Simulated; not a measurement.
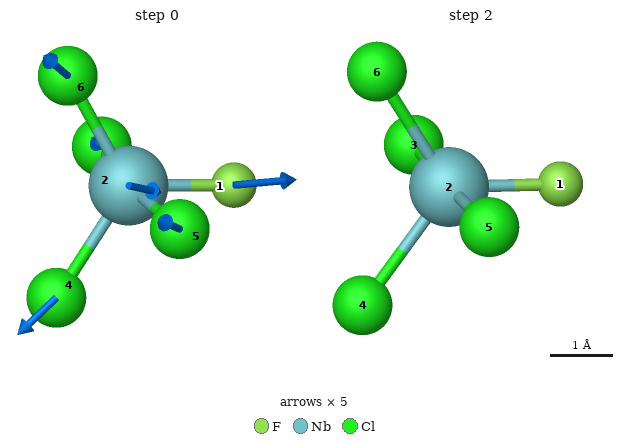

The structure of NbCl4F (charge −1, multiplicity 2) before (left) and after (right) a relaxation, at one scale. The blue arrows give the displacements, magnified 5 times.

Style: ball-and-stick. Shown from a free direction.

All numbers below come from UKS rPW86-PBE-d3bj/def2-SVPD.

Input
```yaml
crystal:
  periodic: [false, false, false]
  atoms:
    - {symbol: F, position_ang: [-0.770744, 0.081484, -1.636813]}
    - {symbol: Nb, position_ang: [0.082091, 0.020232, -0.033657]}
    - {symbol: Cl, position_ang: [-2.187620, -0.792022, 0.675850]}
    - {symbol: Cl, position_ang: [0.904810, -1.909418, 0.582642]}
    - {symbol: Cl, position_ang: [2.002255, 0.672608, -1.128064]}
    - {symbol: Cl, position_ang: [-0.056063, 1.602368, 1.385725]}
basis:
  gaussian: {orbitals: def2-SVPD}
total_charge: -1
magnetization: {spin_polarized: true, initial_magnetization: 1}
hamiltonian: {xc: {name: rPW86-PBE}, dispersion: d3bj}
relax: {f_tol: 0.0001, max_steps: 3}
```

Run as
```bash
dft run in.yaml --threads 4 --pin off --events-out ev --progress --plain --max-ram 11315MiB
```

> What changed between the two?

The relaxation stopped without meeting its thresholds, so the last structure isn't shown to be converged. The input was poor on purpose: steps. After 2 geometry steps the energy has fallen by 113.7 kJ/mol. The largest force component goes from 3.8 to 0.23 eV/Å. The atom that moves furthest after the best rigid fit is F1 (0.22 Å). Largest moves by element: F 0.22 Å, Cl 0.18 Å, Nb 0.17 Å. Some distances before and after: Nb2–Cl6 2.130 → 2.384 Å, Nb2–Cl4 2.186 → 2.381 Å, Nb2–Cl5 2.304 → 2.463 Å, F1–Nb2 1.817 → 1.896 Å. Among the angles between lasting bonds that change: Cl5–Nb2–Cl6 99.2° → 89.2°, Cl3–Nb2–Cl5 168.0° → 177.8°, Cl4–Nb2–Cl6 119.5° → 111.6°. Cost: 50 s on 4 threads of Arm Neoverse V1 (shared host).
